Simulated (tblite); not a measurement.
**Geometry relaxation, with input and output: C4H7ClS2Si2 (part 1 of 3)**

- system: C4H7ClS2Si2
- method: GFN2-xTB geometry optimisation, gas phase (tblite 0.8.0)

It belongs to a series of runs on one base structure; here: H on C replaced by SSiH3.

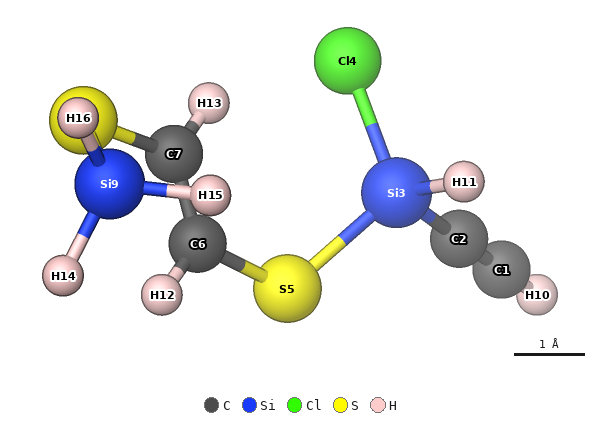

Fig. 1: The input geometry (ball-and-stick view, seen at a tilt; atoms are numbered from 1 in the order of the input). Bond lengths as drawn: Cl–Si 2.09 Å, C–C 1.22 to 1.33 Å, C–H 1.05 to 1.10 Å, C–S 1.79 Å, C–Si 1.82 Å, H–Si 1.46 to 1.48 Å and S–Si 2.12 to 2.14 Å.

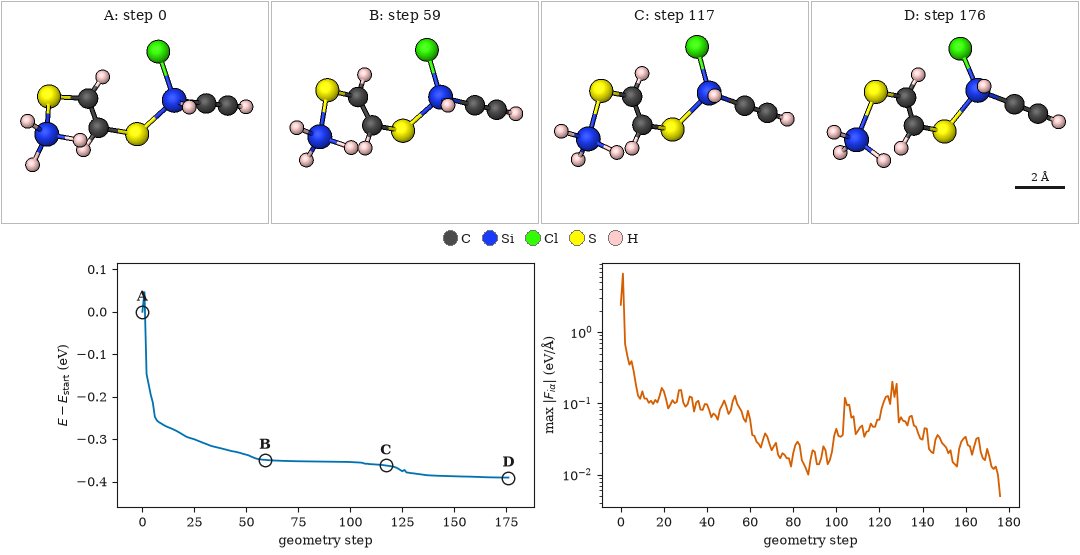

Fig. 2: Frames of the relaxation (ball-and-stick view, seen at a tilt) above the curves, on which the letters mark them (steps are counted from 0).

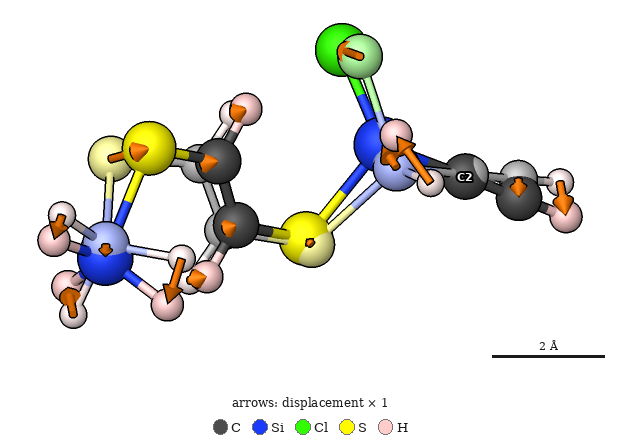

Fig. 3: Start (faint) and end (solid) with the displacements as orange arrows, at true length (ball-and-stick view, seen at a tilt). The two geometries are laid on each other by the best rigid fit. After 176 geometry steps the energy has fallen by 0.391 eV. The largest force component goes from 2.4 to 0.005 eV/Å. The largest move after the best rigid fit is that of Cl4, 1.22 Å. By element the largest moves are Cl 1.22 Å, S 1.16 Å, H 1.09 Å, Si 0.62 Å, C 0.61 Å. Among the contacts that change: Si3–Cl4 2.093 → 2.018 Å, Si3–S5 2.123 → 2.171 Å, C7–S8 1.792 → 1.752 Å, S5–C6 1.794 → 1.756 Å. Among the angles that change: S8–C7–H13 121.2° → 110.7°, Si3–S5–C6 114.5° → 105.4°, C6–C7–S8 117.7° → 126.5°. (Atoms are counted from 1 in the order of the input.)

The input and output of the run follow.

The input:
```
{"job": {"kind": "relax", "xc": "GFN2-xTB", "basis": "xTB"}, "charge": 0, "multiplicity": 1}
C      5.135000    -0.264200    -0.357700
C      3.972300     0.083300    -0.207700
Si     2.243400     0.608900     0.020300
Cl     1.808300     1.886100    -1.579400
S      1.068500    -1.159200     0.013200
C     -0.687600    -0.886300    -0.233500
C     -1.175300     0.130400    -0.940400
S     -2.956700     0.269400    -1.078300
Si    -3.815200     0.007000     0.858900
H      6.129600    -0.554800    -0.509000
H      2.164600     1.369000     1.273100
H     -1.371700    -1.610200     0.243300
H     -0.523800     0.851200    -1.400600
H     -4.161400    -1.407200     1.125600
H     -2.841900     0.472900     1.835100
H     -4.995700     0.881400     0.925700
```

The first line tells a small driver script what to run in tblite; the rest is the geometry in Å.

Command:
```bash
OMP_NUM_THREADS=1 python <driver script> task.json out
```

The program's output:
```
step      E/eV     max force
  0    -724.08908    2.598
  1    -724.04290    6.987
  2    -724.23576    0.720
  3    -724.26015    0.498
  4    -724.28432    0.380
  5    -724.30291    0.464
  6    -724.33682    0.332
  7    -724.34542    0.205
  8    -724.34947    0.142
  9    -724.35217    0.152
 10    -724.35529    0.156
 11    -724.35804    0.125
 12    -724.36035    0.123
 13    -724.36225    0.116
 14    -724.36424    0.114
 15    -724.36641    0.132
 16    -724.36882    0.153
 17    -724.37143    0.135
 18    -724.37425    0.138
 19    -724.37726    0.170
 20    -724.38037    0.153
 21    -724.38316    0.120
 22    -724.38516    0.090
 23    -724.38655    0.103
 24    -724.38793    0.124
 25    -724.38957    0.118
 26    -724.39148    0.134
 27    -724.39358    0.157
 28    -724.39563    0.158
 29    -724.39748    0.127
 30    -724.39925    0.108
 31    -724.40118    0.111
 32    -724.40327    0.137
 33    -724.40514    0.124
 34    -724.40648    0.102
 35    -724.40759    0.105
 36    -724.40872    0.116
 37    -724.40988    0.112
 38    -724.41109    0.102
 39    -724.41240    0.114
 40    -724.41373    0.105
 41    -724.41509    0.095
 42    -724.41643    0.087
 43    -724.41746    0.077
 44    -724.41824    0.076
 45    -724.41916    0.072
 46    -724.42042    0.090
 47    -724.42161    0.112
 48    -724.42325    0.131
 49    -724.42460    0.099
 50    -724.42618    0.076
 51    -724.42726    0.092
 52    -724.42961    0.132
 53    -724.43162    0.153
 54    -724.43376    0.113
 55    -724.43535    0.089
 56    -724.43645    0.091
 57    -724.43721    0.066
 58    -724.43773    0.065
 59    -724.43794    0.095
 60    -724.43847    0.075
 61    -724.43890    0.047
 62    -724.43926    0.044
 63    -724.43944    0.035
 64    -724.43959    0.029
 65    -724.43974    0.031
 66    -724.43996    0.051
 67    -724.44022    0.055
 68    -724.44045    0.039
 69    -724.44061    0.032
 70    -724.44074    0.026
 71    -724.44086    0.037
 72    -724.44100    0.036
 73    -724.44113    0.021
 74    -724.44122    0.021
 75    -724.44128    0.022
 76    -724.44135    0.020
 77    -724.44143    0.022
 78    -724.44151    0.022
 79    -724.44157    0.018
 80    -724.44161    0.023
 81    -724.44166    0.027
 82    -724.44174    0.029
 83    -724.44184    0.026
 84    -724.44193    0.020
 85    -724.44200    0.015
 86    -724.44204    0.014
 87    -724.44207    0.013
 88    -724.44213    0.019
 89    -724.44219    0.023
 90    -724.44226    0.021
 91    -724.44231    0.021
 92    -724.44236    0.022
 93    -724.44241    0.021
 94    -724.44248    0.028
 95    -724.44255    0.023
 96    -724.44261    0.016
 97    -724.44266    0.018
 98    -724.44274    0.025
 99    -724.44291    0.041
100    -724.44316    0.047
101    -724.44341    0.036
102    -724.44359    0.044
103    -724.44377    0.042
104    -724.44402    0.121
105    -724.44446    0.096
106    -724.44523    0.097
107    -724.44707    0.076
108    -724.44708    0.098
109    -724.44785    0.039
110    -724.44813    0.053
111    -724.44848    0.054
112    -724.44883    0.072
113    -724.44928    0.047
114    -724.44951    0.043
115    -724.44986    0.049
116    -724.45062    0.053
117    -724.45127    0.061
118    -724.45190    0.059
119    -724.45255    0.065
120    -724.45328    0.072
121    -724.45455    0.099
122    -724.45613    0.121
123    -724.45869    0.135
124    -724.46172    0.143
125    -724.46490    0.130
126    -724.46176    0.245
127    -724.46773    0.132
128    -724.46825    0.218
129    -724.46920    0.076
130    -724.46958    0.072
131    -724.47029    0.058
132    -724.47095    0.069
133    -724.47168    0.068
134    -724.47249    0.082
135    -724.47326    0.075
136    -724.47387    0.065
137    -724.47429    0.057
138    -724.47457    0.047
139    -724.47481    0.034
140    -724.47502    0.035
141    -724.47524    0.049
142    -724.47546    0.046
143    -724.47563    0.029
144    -724.47575    0.025
145    -724.47586    0.028
146    -724.47602    0.042
147    -724.47623    0.043
148    -724.47648    0.040
149    -724.47672    0.028
150    -724.47689    0.036
151    -724.47702    0.034
152    -724.47712    0.022
153    -724.47720    0.025
154    -724.47726    0.015
155    -724.47730    0.014
156    -724.47736    0.016
157    -724.47745    0.024
158    -724.47759    0.029
159    -724.47780    0.040
160    -724.47802    0.043
161    -724.47824    0.028
162    -724.47844    0.028
163    -724.47860    0.025
164    -724.47876    0.031
165    -724.47892    0.035
166    -724.47906    0.035
167    -724.47918    0.022
168    -724.47930    0.018
169    -724.47941    0.023
170    -724.47950    0.029
171    -724.47956    0.022
172    -724.47960    0.013
173    -724.47963    0.015
174    -724.47966    0.015
175    -724.47968    0.012
176    -724.47970    0.007
```

Trajectory as extended XYZ (Å, eV, eV/Å), 30 of the 177 frames kept, from step=0 to step=176:
```
16
Properties=species:S:1:pos:R:3:forces:R:3 step=0 energy=-724.08908
C     5.1350   -0.2642   -0.3577   -2.1430   0.6360   0.2270
C     3.9723    0.0833   -0.2077    2.4190  -0.8950  -0.3130
Si    2.2434    0.6089    0.0203   -0.3630   1.3560  -0.4240
Cl    1.8083    1.8861   -1.5794    0.1330  -0.4010   0.5620
S     1.0685   -1.1592    0.0132   -0.7840  -0.8970   0.1490
C    -0.6876   -0.8863   -0.2335    0.0090   0.3110   0.0900
C    -1.1753    0.1304   -0.9404   -0.3900  -0.7480   0.8080
S    -2.9567    0.2694   -1.0783    0.5270   0.4300  -0.6430
Si   -3.8152    0.0070    0.8589   -0.2840  -0.1550   0.6330
H     6.1296   -0.5548   -0.5090    0.1680  -0.0450  -0.0010
H     2.1646    1.3690    1.2731   -0.1800  -0.1350  -0.1640
H    -1.3717   -1.6102    0.2433    0.8620   0.3150  -0.2680
H    -0.5238    0.8512   -1.4006   -0.4390   0.1530  -0.2300
H    -4.1614   -1.4072    1.1256    0.0990   0.3430  -0.1810
H    -2.8419    0.4729    1.8351    0.1330  -0.0340  -0.0270
H    -4.9957    0.8814    0.9257    0.2340  -0.2330  -0.2180
16
Properties=species:S:1:pos:R:3:forces:R:3 step=6 energy=-724.33682
C     5.1189   -0.2605   -0.3674    0.2820  -0.1100  -0.0450
C     3.9717    0.0569   -0.2104   -0.1410   0.0050  -0.0030
Si    2.2351    0.6424   -0.0170   -0.1000  -0.2300   0.2180
Cl    1.8122    1.8688   -1.5455   -0.0820   0.1120  -0.1660
S     1.0516   -1.2063    0.0495    0.2130   0.2180   0.0000
C    -0.6536   -0.8612   -0.1994   -0.1280  -0.1110   0.0720
C    -1.2068    0.1238   -0.8857    0.0090   0.0090  -0.0280
S    -2.9418    0.3395   -1.0959   -0.1030   0.0160   0.1580
Si   -3.7939    0.0134    0.8680   -0.0150  -0.0130   0.0380
H     6.1239   -0.5559   -0.5014   -0.1320   0.0290   0.0260
H     2.1186    1.3509    1.2562   -0.1300  -0.0760  -0.0780
H    -1.2711   -1.6246    0.2478    0.0390  -0.0570   0.1440
H    -0.6364    0.8533   -1.4235    0.0870   0.2020  -0.0850
H    -4.1500   -1.3879    1.0948    0.0920   0.0600  -0.1040
H    -2.8054    0.4679    1.8368    0.0590  -0.0270  -0.0520
H    -4.9805    0.8573    0.8817    0.0500  -0.0290  -0.0930
16
Properties=species:S:1:pos:R:3:forces:R:3 step=12 energy=-724.36035
C     5.1150   -0.2698   -0.3700   -0.0330  -0.0060   0.0080
C     3.9643    0.0443   -0.2151    0.0110   0.0160  -0.0020
Si    2.2271    0.6363   -0.0186    0.0040  -0.0190  -0.0010
Cl    1.7974    1.8701   -1.5541   -0.0200   0.0230  -0.0480
S     1.0582   -1.1913    0.0509    0.0310  -0.0490  -0.0310
C    -0.6576   -0.8588   -0.1878    0.0330   0.0340   0.0160
C    -1.2046    0.1272   -0.8836   -0.0290  -0.0100   0.0660
S    -2.9431    0.3587   -1.0699    0.0170   0.0350  -0.0320
Si   -3.7878    0.0169    0.8840    0.0650   0.0060  -0.0920
H     6.1198   -0.5585   -0.4986   -0.0470  -0.0110   0.0040
H     2.0668    1.3358    1.2482   -0.0620   0.0030   0.0010
H    -1.2440   -1.6327    0.2888   -0.0350   0.1170  -0.0140
H    -0.6458    0.8748   -1.4244    0.0260  -0.0870   0.0610
H    -4.1226   -1.3875    1.0615    0.0240  -0.0840  -0.0050
H    -2.7772    0.4604    1.8282    0.0450   0.0070   0.0580
H    -4.9734    0.8521    0.8491   -0.0330   0.0250   0.0100
16
Properties=species:S:1:pos:R:3:forces:R:3 step=18 energy=-724.37425
C     5.0960   -0.2829   -0.3668   -0.1100   0.0510   0.0120
C     3.9499    0.0515   -0.2169    0.0310   0.0270   0.0170
Si    2.2089    0.6385   -0.0298   -0.0040   0.0390  -0.0870
Cl    1.7765    1.8720   -1.5782    0.0400  -0.0500   0.0600
S     1.0717   -1.2050    0.0226   -0.1270  -0.0480  -0.0220
C    -0.6486   -0.8459   -0.1605   -0.0500   0.0170   0.0280
C    -1.1989    0.1355   -0.8581    0.0920   0.0360  -0.0390
S    -2.9282    0.3935   -1.0700    0.1030   0.0190   0.0670
Si   -3.7657    0.0131    0.8793    0.0440   0.0080  -0.0510
H     6.0991   -0.5743   -0.4958   -0.0210  -0.0310   0.0050
H     1.9831    1.3233    1.2352    0.0010   0.0230  -0.0190
H    -1.2551   -1.5858    0.3360    0.0190  -0.0810   0.0650
H    -0.6157    0.8593   -1.3985    0.0120   0.0410  -0.0780
H    -4.0708   -1.4069    1.0242    0.0130   0.0210   0.0080
H    -2.7500    0.4482    1.8333   -0.0740  -0.0190  -0.0280
H    -4.9597    0.8439    0.8327    0.0330  -0.0510   0.0630
16
Properties=species:S:1:pos:R:3:forces:R:3 step=24 energy=-724.38793
C     5.0621   -0.2841   -0.3624    0.0000  -0.0020   0.0060
C     3.9255    0.0758   -0.2087   -0.0380  -0.0170   0.0160
Si    2.1761    0.6331   -0.0496   -0.0440   0.0090   0.0030
Cl    1.7698    1.8677   -1.5987    0.0270  -0.0090  -0.0130
S     1.0607   -1.2301   -0.0104    0.0780   0.0040   0.0420
C    -0.6514   -0.8314   -0.1224    0.0290  -0.0170  -0.0450
C    -1.1677    0.1528   -0.8413   -0.0120  -0.0060  -0.0500
S    -2.8805    0.4533   -1.0605   -0.0630   0.0930  -0.0080
Si   -3.7317    0.0034    0.8578   -0.0520  -0.0190   0.1110
H     6.0572   -0.6013   -0.4884    0.0090  -0.0040   0.0050
H     1.8996    1.3169    1.2055    0.0100   0.0150  -0.0030
H    -1.2595   -1.5540    0.4009    0.0050   0.0240  -0.0090
H    -0.5737    0.8505   -1.4052    0.0460  -0.0440  -0.0390
H    -4.0126   -1.4232    0.9879    0.0080   0.0190  -0.0310
H    -2.7437    0.4331    1.8396   -0.0170  -0.0010  -0.0050
H    -4.9378    0.8153    0.8446    0.0120  -0.0450   0.0190
16
Properties=species:S:1:pos:R:3:forces:R:3 step=30 energy=-724.39925
C     5.0281   -0.2841   -0.3525    0.0520  -0.0500   0.0120
C     3.8942    0.0797   -0.1915    0.0080  -0.0110   0.0050
Si    2.1448    0.6359   -0.0618    0.0310  -0.0170   0.0790
Cl    1.7850    1.8589   -1.6260   -0.0110   0.0230  -0.0660
S     1.0669   -1.2458   -0.0118   -0.0440   0.0800  -0.0570
C    -0.6438   -0.8256   -0.1271   -0.0180  -0.0160   0.0270
C    -1.1500    0.1553   -0.8604    0.0020  -0.0140   0.0350
S    -2.8550    0.5496   -1.0237    0.0900  -0.0170   0.0200
Si   -3.7152   -0.0074    0.8698    0.0210   0.0110  -0.0360
H     6.0177   -0.6195   -0.4764    0.0090   0.0200   0.0080
H     1.8447    1.3277    1.1829   -0.0070   0.0190  -0.0010
H    -1.2498   -1.5161    0.4396   -0.0440   0.0250  -0.0330
H    -0.5279    0.8111   -1.4468   -0.0830  -0.0330  -0.0590
H    -3.9684   -1.4409    0.9424    0.0180  -0.0160  -0.0270
H    -2.7418    0.4256    1.8584    0.0280  -0.0080   0.0840
H    -4.9372    0.7733    0.8737   -0.0490   0.0040   0.0090
```

Cost: the GFN2-xTB geometry optimisation behind this (16 atoms in its input) took 2 s of wall time on one thread of Arm Neoverse V2, with a peak memory of 0.17 GiB. The host was shared with other jobs, which can slow a run.
